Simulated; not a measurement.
**Ti4Ru: what a guessed cell relaxes into**

The task: take a trial cell of Ti4Ru to zero force and stress.

Program: an electronic-structure code. Level of theory: DFT PBE, scalar-relativistic, plane waves, PAW. These are calculated values, not measurements.

2 further runs of the same task are left out: 1 that didn't finish, 1 set aside as unsound or not needed.

### Step 1. The system as given

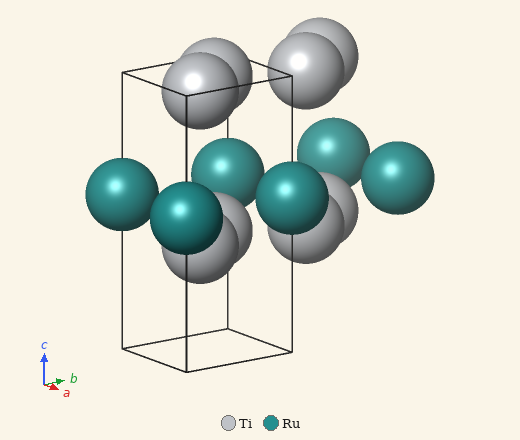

The starting structure, seen slightly off an axis (titanium light grey, ruthenium teal). 1×2×1 cells are drawn. Atoms on the faces are drawn again on the opposite ones.

Structure file:

```cif
data_structure
_symmetry_space_group_name_H-M 'P6mm'
_symmetry_Int_Tables_number 183
_cell_length_a 3.6829
_cell_length_b 3.6829
_cell_length_c 5.9968
_cell_angle_alpha 90.000
_cell_angle_beta 90.000
_cell_angle_gamma 120.000
_cell_volume 70.44
loop_
_atom_site_label
_atom_site_type_symbol
_atom_site_symmetry_multiplicity
_atom_site_Wyckoff_symbol
_atom_site_fract_x
_atom_site_fract_y
_atom_site_fract_z
_atom_site_occupancy
Ti1 Ti 2 b 0.33333 0.66667 0.96614 1
Ti2 Ti 2 b 0.33333 0.66667 0.40735 1
Ru1 Ru 1 a 0.00000 0.00000 0.55824 1
```

A structure generator made this guess: random cell by space group and Wyckoff sites (P6mm, No. 183). The dimensions are guesses.

### Step 2. A first look at the guess

The input, input.yaml:

```yaml
crystal:
  lattice:
    - [3.68292318, 0.0, 0.0]
    - [-1.84146159, 3.18950503, 0.0]
    - [0.0, 0.0, 5.99684205]
  atoms:
    - { symbol: Ti, position: [0.33333333, 0.66666667, 0.9661358] }
    - { symbol: Ti, position: [0.66666667, 0.33333333, 0.9661358] }
    - { symbol: Ti, position: [0.33333333, 0.66666667, 0.40734591] }
    - { symbol: Ti, position: [0.66666667, 0.33333333, 0.40734591] }
    - { symbol: Ru, position: [0.0, 0.0, 0.55824249] }
basis:
  ecutwfc: 420
kpoints:
  mp_grid: { grid: [6, 6, 4] }
hamiltonian:
  xc: pbe
scf:
  occupations: { method: gaussian, width: 0.1 }
  lower_state_search: "off"
output:
  forces: true
  stress: true
  eigenvalues: true
```

On the command line:

```
> dft run input.yaml --threads 1 --pin off --max-ram 2560MiB --backend cpu --events-out ev --progress --plain --runs-dir out
```

Output, shortened:

```text
Warning: RAYON_NUM_THREADS=1 ignored (pool sized by the plan → 1); use --threads N
[...]
Pseudopotentials: kind: paw
Pseudopotential: Ti, paw, valence charge 12, recommended cutoff 420 eV (normal), Ti.paw
Pseudopotential: Ru, paw, valence charge 16, recommended cutoff 420 eV (normal), Ru.paw
Functional definition: PBE
[...]
Crystal: 5 atoms, lattice volume = 70.443 Å³
Basis set: ecut = 420 eV, 1389 PW (Γ), exchange–correlation on 50×50×90 points (8 copies of the dense FFT grid, shifted against one another)
Bands: 39, of which v1, the nominal top of the filled ones, is band 32 counted from 1 (31 counted from 0)
Symmetry: 12 space group operations
Space group: P6mm (ITA 183), of the structure as read, at distance tolerance 4.1e-5 Å
[...]
SCF converged after 8 iterations
Free energy (F): -15867.648152 eV
[...]
E sigma→0 (E₀):  -15867.625793 eV
Entropy (-TS):   -0.044718 eV (-8.944 meV/atom)
Fermi energy:    17.490664 eV
[...]
--- Forces (eV/Å), atoms counted from 1 ---
  atom   1  Ti     0.00000000     0.00000000    -1.31921073
  atom   2  Ti    -0.00000000     0.00000000    -1.31921073
  atom   3  Ti     0.00000000     0.00000000    -2.18628828
  atom   4  Ti     0.00000000     0.00000000    -2.18628828
  atom   5  Ru    -0.00000000    -0.00000000     7.01115059
[...]
--- Stress (GPa, compression-positive) ---
       75.553936       0.000000      -0.000000
        0.000000      75.553936       0.000000
        0.000000      -0.000000      10.305272
  P = ⅓ Tr σ = 53.8044 GPa (538.044 kbar)
--- Band table (eV; the first three rows and the last of 21) ---
[...]
```

Wall time 5.1 s (1 thread of Intel Xeon at 2.70GHz, shared host); peak memory 0.36 GiB.

From the probe: pressure 53.8 GPa, largest force 7.01 eV/Å, gap on this mesh none (metal). A guess like this is first relaxed loosely on the coarse mesh.

(Part 1 of 3 ends here.)
